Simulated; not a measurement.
# Mg on Zr(0001): change of the work function, part 2 of 4

Aim: the work function of Zr(0001) at several coverages of Mg (fcc site), and the dipole that each adsorbate carries.

Plane-wave DFT, PBE, built-in PAW.

So far, work function, upper face (eV): step 2 (the clean slab) 4.17.

**3. Adsorbate added, k-mesh 4×4×1, coverage 0.111 ML**

System of this step: Mg/Zr(0001). The cell holds 37 atoms: 36 Zr and 1 Mg. Its edges and angles: a = 9.690 Å, b = 9.690 Å, c = 28.352 Å, α = 90.0°, β = 90.0°, γ = 60.0°. Vacuum lies along c.

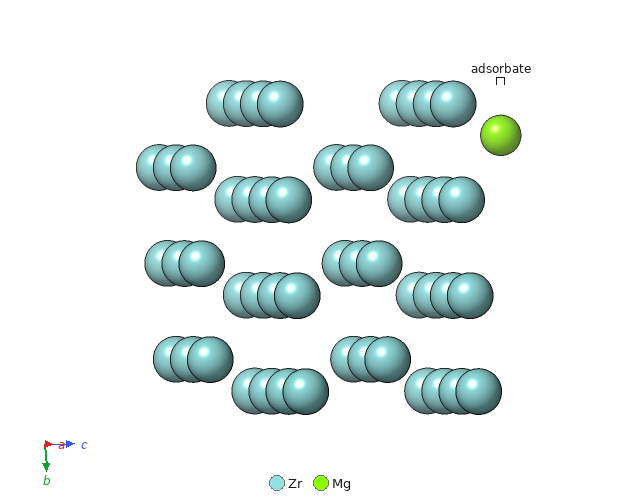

The cell of this step (zirconium light teal, magnesium green). Some periodic images of atoms are drawn too.

The clean slab as it ended is repeated in the plane and the adsorbate is set on one face; the cell's size fixes the coverage, and the k-mesh shrinks with it to keep the sampling density about even. Adsorbate and upper layers relax, since the dipole depends on the height.

input.yaml reads:

```yaml
crystal:
  lattice:
    - [9.69, 0.0, 0.0]
    - [4.845, 8.3917861626, 0.0]
    - [0.0, 0.0, 28.3522142783]
  atoms:
    - { symbol: Zr, position: [0.2222222222, 0.2222222222, 0.3174355241] }
    - { symbol: Zr, position: [0.0, 0.0, 0.4081760559] }
    - { symbol: Zr, position: [0.2222222222, 0.2222222222, 0.5024284473] }
    - { symbol: Zr, position: [0.0, 0.0, 0.5884765869] }
    - { symbol: Zr, position: [0.2222222222, 0.5555555556, 0.3174355241] }
    - { symbol: Zr, position: [0.0, 0.3333333333, 0.4081760559] }
    - { symbol: Zr, position: [0.2222222222, 0.5555555556, 0.5024284473] }
    - { symbol: Zr, position: [0.0, 0.3333333333, 0.5884765869] }
    - { symbol: Zr, position: [0.2222222222, 0.8888888889, 0.3174355241] }
    - { symbol: Zr, position: [0.0, 0.6666666667, 0.4081760559] }
    - { symbol: Zr, position: [0.2222222222, 0.8888888889, 0.5024284473] }
    - { symbol: Zr, position: [0.0, 0.6666666667, 0.5884765869] }
    - { symbol: Zr, position: [0.5555555556, 0.2222222222, 0.3174355241] }
    - { symbol: Zr, position: [0.3333333333, 0.0, 0.4081760559] }
    - { symbol: Zr, position: [0.5555555556, 0.2222222222, 0.5024284473] }
    - { symbol: Zr, position: [0.3333333333, 0.0, 0.5884765869] }
    - { symbol: Zr, position: [0.5555555556, 0.5555555556, 0.3174355241] }
    - { symbol: Zr, position: [0.3333333333, 0.3333333333, 0.4081760559] }
    - { symbol: Zr, position: [0.5555555556, 0.5555555556, 0.5024284473] }
    - { symbol: Zr, position: [0.3333333333, 0.3333333333, 0.5884765869] }
    - { symbol: Zr, position: [0.5555555556, 0.8888888889, 0.3174355241] }
    - { symbol: Zr, position: [0.3333333333, 0.6666666667, 0.4081760559] }
    - { symbol: Zr, position: [0.5555555556, 0.8888888889, 0.5024284473] }
    - { symbol: Zr, position: [0.3333333333, 0.6666666667, 0.5884765869] }
    - { symbol: Zr, position: [0.8888888889, 0.2222222222, 0.3174355241] }
    - { symbol: Zr, position: [0.6666666667, 0.0, 0.4081760559] }
    - { symbol: Zr, position: [0.8888888889, 0.2222222222, 0.5024284473] }
    - { symbol: Zr, position: [0.6666666667, 0.0, 0.5884765869] }
    - { symbol: Zr, position: [0.8888888889, 0.5555555556, 0.3174355241] }
    - { symbol: Zr, position: [0.6666666667, 0.3333333333, 0.4081760559] }
    - { symbol: Zr, position: [0.8888888889, 0.5555555556, 0.5024284473] }
    - { symbol: Zr, position: [0.6666666667, 0.3333333333, 0.5884765869] }
    - { symbol: Zr, position: [0.8888888889, 0.8888888889, 0.3174355241] }
    - { symbol: Zr, position: [0.6666666667, 0.6666666667, 0.4081760559] }
    - { symbol: Zr, position: [0.8888888889, 0.8888888889, 0.5024284473] }
    - { symbol: Zr, position: [0.6666666667, 0.6666666667, 0.5884765869] }
    - { symbol: Mg, position: [0.1111111111, 0.1111111111, 0.6825644759] }
kpoints:
  mp_grid: { grid: [4, 4, 1] }
hamiltonian:
  xc: pbe
scf:
  occupations: { method: fermi_dirac, width: 0.1 }
  convergence: { dr2_threshold: 1.0e-08 }
efield:
  axis: 3
  dipole_correction: true
  ramp_position: 0.97
  ramp_width: 0.06
relax:
  f_tol: 0.02
  max_steps: 60
  constraints:
    - { sites: [0, 1, 4, 5, 8, 9, 12, 13, 16, 17, 20, 21, 24, 25, 28, 29, 32, 33] }
output:
  write_potential: true
  write_density: true
  volumetric_format: npy
```

Started as:

```
$ dft run input.yaml --threads 4 --pin off --max-ram 16384MiB --backend cpu --events-out ev --progress --plain --runs-dir out
```

Numbers of over 12 decimals in the logs are rounded to 6 here.

What it wrote:

```text
[...]
Crystal: 37 atoms, lattice volume = 2305.500 Å³
Basis set: ecut = 420 eV, 44987 PW (Γ), exchange–correlation on 144×144×384 points (8 copies of the dense FFT grid, shifted against one another)
Bands: 266, of which v1, the nominal top of the filled ones, is band 221 counted from 1 (220 counted from 0)
Symmetry: 6 space group operations
[...]
k-points: 4 of 16 (time reversal used)
[...]
SCF iter   1: F=—  HF=-152526.194207 eV  |F-HF|=—  |Δ(HF+E_count)|=         —  Δρ=4.28e-3  dr2=4.02e0  ethr=1.77e-3  p=0.223 e·Å  D=1.75e-2 V/Å  ΔV_dip=-0.50 eV  dr2_dipole=1.22e-1  V_vac-E_F(+/−)=3.61/4.11 eV  ⟨swp⟩=9.8  Hψ=5035  notcnv=0
[...]
SCF iter  10: F=-152526.115764 eV  HF=-152526.115764 eV  |F-HF|=4.28e-9  |Δ(HF+E_count)|=   4.64e-8  Δρ=2.35e-7  dr2=4.14e-9  ethr=2.26e-12  p=0.255 e·Å  D=2.00e-2 V/Å  ΔV_dip=-0.57 eV  dr2_dipole=3.94e-11  V_vac-E_F(+/−)=3.61/4.18 eV  ⟨swp⟩=11.8  Hψ=10214  notcnv=0
SCF 1 converged in 10 iterations: F = -152526.115764 eV  dr2 = 4.14e-9
[...]
relax step   1: F+E_penalty+E_count = -152526.11576381 eV  Δ(F+E_penalty+E_count) = +0.000e0 eV  max|allowed force component| = 4.974e-1 eV/Å  Δτ_max = 0.0000 Å  (10 SCF iters, accepted)
[...]
SCF iter  10: F=-152526.186597 eV  HF=-152526.186597 eV  |F-HF|=1.05e-9  |Δ(HF+E_count)|=   1.35e-8  Δρ=2.03e-7  dr2=2.23e-9  ethr=2.26e-12  p=0.242 e·Å  D=1.90e-2 V/Å  ΔV_dip=-0.54 eV  dr2_dipole=4.05e-11  V_vac-E_F(+/−)=3.64/4.18 eV  ⟨swp⟩=10.8  Hψ=6724  notcnv=0
SCF 2 converged in 10 iterations: F = -152526.186597 eV  dr2 = 2.23e-9
relax step   2: F+E_penalty+E_count = -152526.18659717 eV  Δ(F+E_penalty+E_count) = -7.083e-2 eV  max|allowed force component| = 3.340e-1 eV/Å  Δτ_max = 0.1136 Å  (10 SCF iters, accepted)
SCF iter   1: F=—  HF=-152526.215200 eV  |F-HF|=—  |Δ(HF+E_count)|=         —  Δρ=8.46e-4  dr2=1.34e-1  ethr=9.82e-4  p=0.242 e·Å  D=1.90e-2 V/Å  ΔV_dip=-0.54 eV  dr2_dipole=1.06e-2  V_vac-E_F(+/−)=3.65/4.19 eV  ⟨swp⟩=4.0  Hψ=1952  notcnv=0
[...]
SCF iter   9: F=-152526.213272 eV  HF=-152526.213272 eV  |F-HF|=1.31e-8  |Δ(HF+E_count)|=   9.01e-8  Δρ=3.40e-7  dr2=5.80e-9  ethr=2.26e-12  p=0.222 e·Å  D=1.74e-2 V/Å  ΔV_dip=-0.49 eV  dr2_dipole=8.47e-10  V_vac-E_F(+/−)=3.69/4.18 eV  ⟨swp⟩=9.5  Hψ=8866  notcnv=0
SCF 3 converged in 9 iterations: F = -152526.213272 eV  dr2 = 5.80e-9
relax step   3: F+E_penalty+E_count = -152526.21327233 eV  Δ(F+E_penalty+E_count) = -2.668e-2 eV  max|allowed force component| = 1.545e-1 eV/Å  Δτ_max = 0.1705 Å  (9 SCF iters, accepted)
SCF iter   1: F=—  HF=-152526.218161 eV  |F-HF|=—  |Δ(HF+E_count)|=         —  Δρ=3.46e-4  dr2=2.42e-2  ethr=1.89e-5  p=0.222 e·Å  D=1.74e-2 V/Å  ΔV_dip=-0.49 eV  dr2_dipole=5.61e-3  V_vac-E_F(+/−)=3.69/4.18 eV  ⟨swp⟩=2.8  Hψ=2174  notcnv=0
[...]
SCF iter   8: F=-152526.217089 eV  HF=-152526.217089 eV  |F-HF|=1.66e-9  |Δ(HF+E_count)|=   3.04e-8  Δρ=1.81e-7  dr2=2.59e-9  ethr=2.26e-12  p=0.229 e·Å  D=1.80e-2 V/Å  ΔV_dip=-0.51 eV  dr2_dipole=3.32e-11  V_vac-E_F(+/−)=3.67/4.18 eV  ⟨swp⟩=11.5  Hψ=7973  notcnv=0
SCF 4 converged in 8 iterations: F = -152526.217089 eV  dr2 = 2.59e-9
relax step   4: F+E_penalty+E_count = -152526.21708859 eV  Δ(F+E_penalty+E_count) = -3.816e-3 eV  max|allowed force component| = 1.496e-2 eV/Å  Δτ_max = 0.0437 Å  (8 SCF iters, accepted)
NSCF: frozen V_eff on 4 k-points
[...]
SCF converged after 8 iterations
Free energy (F): -152526.217089 eV
[...]
Internal energy: -152524.238130 eV  (E = F + TS)
E sigma→0 (E₀):  -152525.227610 eV
Entropy (-TS):   -1.978958 eV (-53.485 meV/atom)
Fermi energy:    2.774719 eV
Dipole field:    D = 0.018004 V/Å  (p = 0.229394 e·Å, saw-weighted, corrected)
Work function:   Φ+ = 3.6719 eV   Φ− = 4.1823 eV
[...]
--- Forces (eV/Å), atoms counted from 1 ---
  atom   1  Zr    -0.01156685    -0.00667812     0.41835885
  atom   2  Zr    -0.00012733    -0.00007351    -0.48147798
  atom   3  Zr     0.00161799     0.00093415    -0.00012586
  atom   4  Zr    -0.00436200    -0.00251840     0.00662131
  atom   5  Zr    -0.01488427     0.00859343     0.45796587
  atom   6  Zr     0.00000000     0.00014703    -0.48147798
  atom   7  Zr    -0.00227982     0.00131626     0.00723652
  atom   8  Zr    -0.00000000     0.00503680     0.00662131
  atom   9  Zr     0.00000000     0.01335625     0.41835885
  atom  10  Zr     0.04974366    -0.02871952    -0.43233089
  atom  11  Zr     0.00000000    -0.00186830    -0.00012586
  atom  12  Zr    -0.01295443     0.00747925     0.00496620
  atom  13  Zr     0.00000000    -0.01718687     0.45796587
  atom  14  Zr     0.00012733    -0.00007351    -0.48147798
  atom  15  Zr     0.00000000    -0.00263251     0.00723652
  atom  16  Zr     0.00436200    -0.00251840     0.00662131
  atom  17  Zr     0.01488427     0.00859343     0.45796587
  atom  18  Zr     0.01550325     0.00895080    -0.39762983
  atom  19  Zr     0.00227982     0.00131626     0.00723652
  atom  20  Zr    -0.01251001    -0.00722266    -0.00427987
  atom  21  Zr    -0.00666045     0.00384541     0.43184378
  atom  22  Zr    -0.00000000    -0.01790161    -0.39762983
  atom  23  Zr     0.00196726    -0.00113580    -0.00646588
  atom  24  Zr     0.00000000     0.01444531    -0.00427987
  atom  25  Zr     0.01156685    -0.00667812     0.41835885
  atom  26  Zr    -0.00000000     0.05743903    -0.43233089
  atom  27  Zr    -0.00161799     0.00093415    -0.00012586
  atom  28  Zr     0.00000000    -0.01495849     0.00496620
  atom  29  Zr     0.00000000    -0.00769082     0.43184378
  atom  30  Zr    -0.01550325     0.00895080    -0.39762983
  atom  31  Zr     0.00000000     0.00227160    -0.00646588
  atom  32  Zr     0.01251001    -0.00722266    -0.00427987
  atom  33  Zr     0.00666045     0.00384541     0.43184378
  atom  34  Zr    -0.04974366    -0.02871952    -0.43233089
  atom  35  Zr    -0.00196726    -0.00113580    -0.00646588
  atom  36  Zr     0.01295443     0.00747925     0.00496620
  atom  37  Mg    -0.00000000    -0.00000000    -0.01405289
  max |Σ_I F_I| component: 6.19e-6 eV/Å
--- Band table (eV) ---
  k-point 0: bands = [... 217 lower, 2.8252, 2.8461, 2.8461, 2.8729, 2.9015, 2.9031, 2.9043, 2.9043, ... 41 higher]
  k-point 1: bands = [... 217 lower, 2.6702, 2.6742, 2.7357, 2.7406, 2.7626, 2.8198, 2.9277, 2.9294, ... 41 higher]
  k-point 2: bands = [... 217 lower, 2.6579, 2.6719, 2.7532, 2.7866, 2.7992, 2.8088, 2.8253, 2.8376, ... 41 higher]
  k-point 3: bands = [... 217 lower, 2.6239, 2.6913, 2.7118, 2.7302, 2.7537, 2.7865, 2.8099, 2.8232, ... 41 higher]
--- Relaxed structure (4 steps of the walk, 4 accepted, 0 SCFs on fresh bases) ---
  F+E_penalty+E_count = -152526.21708859 eV   max|allowed force component| = 1.496e-2 eV/Å
  atoms:
    - { symbol: Zr, position: [0.222222, 0.222222, 0.3174355241] }
    - { symbol: Zr, position: [1.1111101403313757e-11, 1.1111101403313758e-11, 0.408176] }
    - { symbol: Zr, position: [0.223175, 0.223175, 0.501202] }
    - { symbol: Zr, position: [0.000150662, 0.000150662, 0.586841] }
    - { symbol: Zr, position: [0.222222, 0.555556, 0.3174355241] }
    - { symbol: Zr, position: [1.1111084274872951e-11, 0.333333, 0.408176] }
    - { symbol: Zr, position: [0.221643, 0.555845, 0.503794] }
    - { symbol: Zr, position: [0.000150662, 0.333032, 0.586841] }
    - { symbol: Zr, position: [0.222222, 0.888889, 0.3174355241] }
    - { symbol: Zr, position: [-2.2222279572048365e-11, 0.666667, 0.408176] }
    - { symbol: Zr, position: [0.223175, 0.886983, 0.501202] }
    - { symbol: Zr, position: [-0.00141779, 0.667376, 0.589885] }
    - { symbol: Zr, position: [0.555556, 0.222222, 0.3174355241] }
    - { symbol: Zr, position: [0.333333, 1.1111101403313758e-11, 0.408176] }
    - { symbol: Zr, position: [0.555845, 0.221643, 0.503794] }
    - { symbol: Zr, position: [0.333032, 0.000150662, 0.586841] }
    - { symbol: Zr, position: [0.555556, 0.555556, 0.3174355241] }
    - { symbol: Zr, position: [0.333333, 0.333333, 0.408176] }
    - { symbol: Zr, position: [0.555845, 0.555845, 0.503794] }
    - { symbol: Zr, position: [0.331739, 0.331739, 0.590691] }
    - { symbol: Zr, position: [0.555556, 0.888889, 0.3174355241] }
    - { symbol: Zr, position: [0.333333, 0.666667, 0.408176] }
    - { symbol: Zr, position: [0.559507, 0.886913, 0.501239] }
    - { symbol: Zr, position: [0.331739, 0.669855, 0.590691] }
    - { symbol: Zr, position: [0.888889, 0.222222, 0.3174355241] }
    - { symbol: Zr, position: [0.666667, -2.2222234688031943e-11, 0.408176] }
    - { symbol: Zr, position: [0.886983, 0.223175, 0.501202] }
    - { symbol: Zr, position: [0.667376, -0.00141779, 0.589885] }
    - { symbol: Zr, position: [0.888889, 0.555556, 0.3174355241] }
    - { symbol: Zr, position: [0.666667, 0.333333, 0.408176] }
    - { symbol: Zr, position: [0.886913, 0.559507, 0.501239] }
    - { symbol: Zr, position: [0.669855, 0.331739, 0.590691] }
    - { symbol: Zr, position: [0.888889, 0.888889, 0.3174355241] }
    - { symbol: Zr, position: [0.666667, 0.666667, 0.408176] }
    - { symbol: Zr, position: [0.886913, 0.886913, 0.501239] }
    - { symbol: Zr, position: [0.667376, 0.667376, 0.589885] }
    - { symbol: Mg, position: [0.111111, 0.111111, 0.674082] }
```

Run time: 7.7 min. Hardware: 4 threads of Arm Neoverse V2, shared host; peak memory 9.9 GiB.

Relaxation path:

```
step  energy less that of the first step (eV)  largest force component (eV/Å)
   1                                   0.0000                          0.4974
   2                                  -0.0708                          0.3340
   3                                  -0.0975                          0.1545
   4                                  -0.1013                          0.0150
```

The run keeps the 6 symmetry operations that it works with, so distortions that break them were not tested.

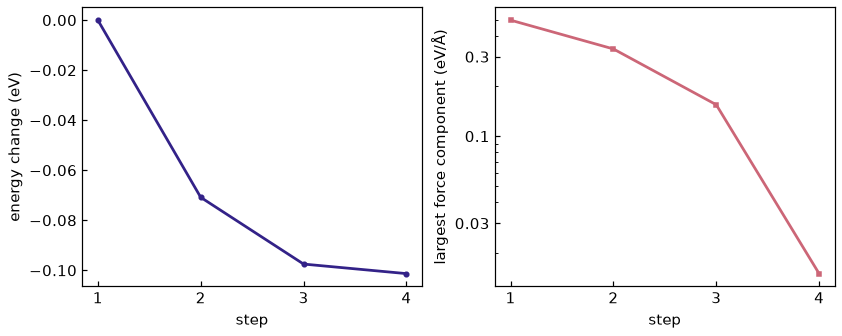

Energy and largest force along the relaxation.

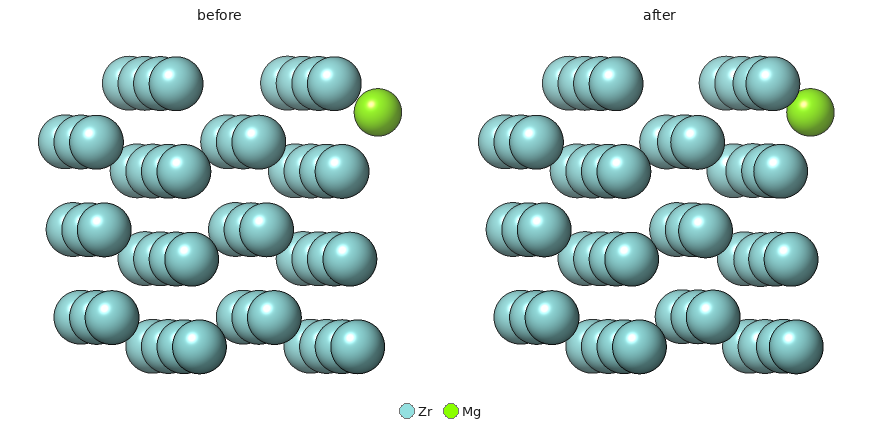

Before and after, at one scale.

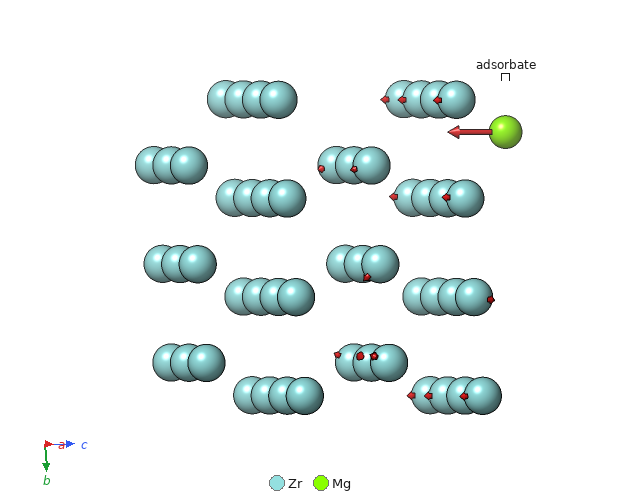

Displacements in the relaxation, exaggerated; the longest in the cell stands for 0.24 Å. Some periodic images of atoms are drawn too.

The atoms that moved most (Å):

```
atom      dx      dy      dz  length
Mg37   0.000   0.000  -0.240   0.240
Zr24   0.000   0.027   0.063   0.068
Zr20  -0.023  -0.013   0.063   0.068
Zr32   0.023  -0.013   0.063   0.068
Zr31   0.000   0.033  -0.034   0.047
Zr23   0.029  -0.017  -0.034   0.047
Zr35  -0.029  -0.017  -0.034   0.047
 Zr8   0.000  -0.003  -0.046   0.046
```

The relaxed structure:

```
Zr Mg
1.0
     9.69000    0.00000    0.00000
     4.84500    8.39179    0.00000
     0.00000    0.00000   28.35221
Zr Mg
36 1
Cartesian
  3.2300 1.8648 9.0000
  0.0000 0.0000 11.5727
  3.2439 1.8728 14.2102
  0.0022 0.0013 16.6382
  4.8450 4.6621 9.0000
  1.6150 2.7973 11.5727
  4.8408 4.6645 14.2837
  1.6150 2.7947 16.6382
  6.4600 7.4594 9.0000
  3.2300 5.5945 11.5727
  6.4600 7.4434 14.2102
  3.2197 5.6005 16.7245
  6.4600 1.8648 9.0000
  3.2300 0.0000 11.5727
  6.4600 1.8600 14.2837
  3.2278 0.0013 16.6382
  8.0750 4.6621 9.0000
  4.8450 2.7973 11.5727
  8.0792 4.6645 14.2837
  4.8218 2.7839 16.7474
  9.6900 7.4594 9.0000
  6.4600 5.5945 11.5727
  9.7187 7.4428 14.2112
  6.4600 5.6213 16.7474
  9.6900 1.8648 9.0000
  6.4600 0.0000 11.5727
  9.6761 1.8728 14.2102
  6.4600 -0.0119 16.7245
  11.3050 4.6621 9.0000
  8.0750 2.7973 11.5727
  11.3050 4.6953 14.2112
  8.0982 2.7839 16.7474
  12.9200 7.4594 9.0000
  9.6900 5.5945 11.5727
  12.8913 7.4428 14.2112
  9.7003 5.6005 16.7245
  1.6150 0.9324 19.1117
```

This step gave:

```
energy at zero smearing        : -152525.2276 eV
work function, upper face      : 3.672 eV
work function, lower face      : 4.182 eV
dipole along the normal        : 0.2294 e·Å
step between the vacuum levels : -0.5105 eV
```

Running mean over 2.573 Å of the planar mean; the ramp of the sawtooth is left out. The electron's electrostatic potential energy less the Fermi level by z:

```
z (Å)  electron's electrostatic potential energy less the Fermi level (eV)
    4                                                                 4.18
    5                                                                 4.15
    6                                                                 3.92
    7                                                                 2.13
    8                                                                -5.12
    9                                                                -8.45
   10                                                                -8.32
   11                                                                -8.29
   12                                                                -8.17
   13                                                                -7.68
   14                                                                -8.26
   15                                                                -8.88
   16                                                                -8.89
   17                                                                -8.20
   18                                                                -3.18
   19                                                                 2.13
   20                                                                 3.02
   21                                                                 3.54
   22                                                                 3.66
   23                                                                 3.67
   24                                                                 3.67
   25                                                                 3.67
```

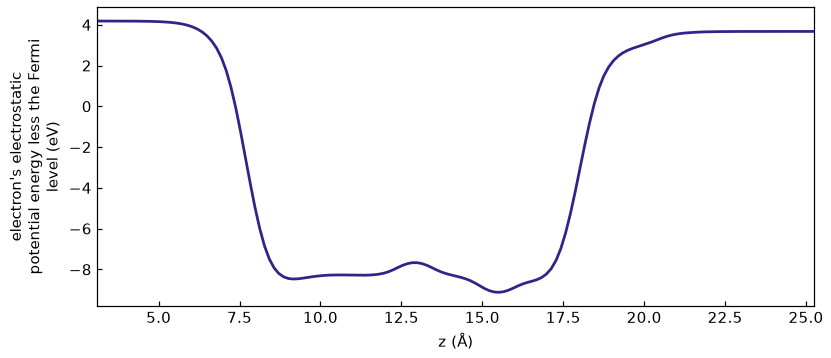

Electron's electrostatic potential energy less the Fermi level against z.

The relaxation took 4 steps and lowered the energy by 0.10 eV; the largest force on the free atoms ends at 0.015 eV/Å.

The covered face has 3.67 eV, -0.49 eV against the clean one; the bare back face has moved by +0.00 eV, a measure of how thin the slab is.

(Continued in part 3 of 4.)

[Logs are printed without paths, hosts, clocks, repeated set-up lines and the standing remarks that a program may print on its own settings, such as how far it seeks lower states.]

[Hosts, paths, dates, database ids (printed as entryN), source tags and the programs' standing remarks are cut or masked in the printed files.]

[Maps of the electrostatic potential energy from the program leave out the sawtooth potential of an applied field or a dipole correction, so their vacuum need not be flat; planar profiles and work functions include it.]
